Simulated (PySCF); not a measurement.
## In2: a failed or faulty run and its cure

System: In2, multiplicity 3.
Method of run A: ROKS-pbesol/sbkjc (PySCF 2.14.0).

The run did not end well. Text and figures count atoms from 1; the logs count them from 0 in places.

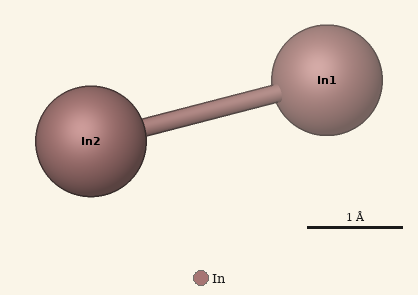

The structure as given in the input (ball-and-stick view, seen at a tilt; atoms are numbered from 1 in the order of the input). Sticks mark near contacts.

## The input, run A
```python
from pyscf import gto, dft

mol = gto.M(
    atom='In 0 0 0; In 0 0 2.78',
    basis='sbkjc',
    ecp={'In': 'sbkjc'},
    charge=0,
    spin=2,
    symmetry=True,
    verbose=3,
)
mf = dft.ROKS(mol, xc='pbesol')
mf.conv_tol = 1e-16
mf.kernel()
mf.dip_moment()
print('orbital energies (hartree):', mf.mo_energy[..., max(0, mol.nelec[1]-3):mol.nelec[0]+3].round(4))
```

Launched with:
```bash
OMP_NUM_THREADS=1 python input.py
```

Hardware: 1 CPU thread, shared host.

## Output (run A)
```
SCF not converged.
SCF energy = -377.85188220658
Dipole moment(X, Y, Z, Debye):  0.00000,  0.00000, -0.00000
orbital energies (hartree): [-0.6645 -0.3428 -0.2535 -0.1072 -0.1072 -0.1155 -0.038  -0.038 ]
```

Question: What should be changed in this input?

Answer: Some settings of this run were drawn to be unusual or wrong. The run did not converge. Its last values aren't those of a finished run.

A run of the same system that converges differs from this input as follows (lines with − go, lines with + come):
```diff
-mf.conv_tol = 1e-16
```

## Output (run B)
```
converged SCF energy = -377.851882206579
Dipole moment(X, Y, Z, Debye):  0.00000,  0.00000, -0.00000
orbital energies (hartree): [-0.6645 -0.3428 -0.2535 -0.1072 -0.1072 -0.1155 -0.038  -0.038 ]
```

## The two runs side by side

```csv
quantity,run A,run B
outcome,not converged,converged
SCF energy (hartree),–,−377.851882
dipole moment (D),–,0.00
wall time (shared host),24 s,9 s
```

Hardware for the timed runs behind this: one thread of Arm Neoverse N1. The machines were shared with other jobs.
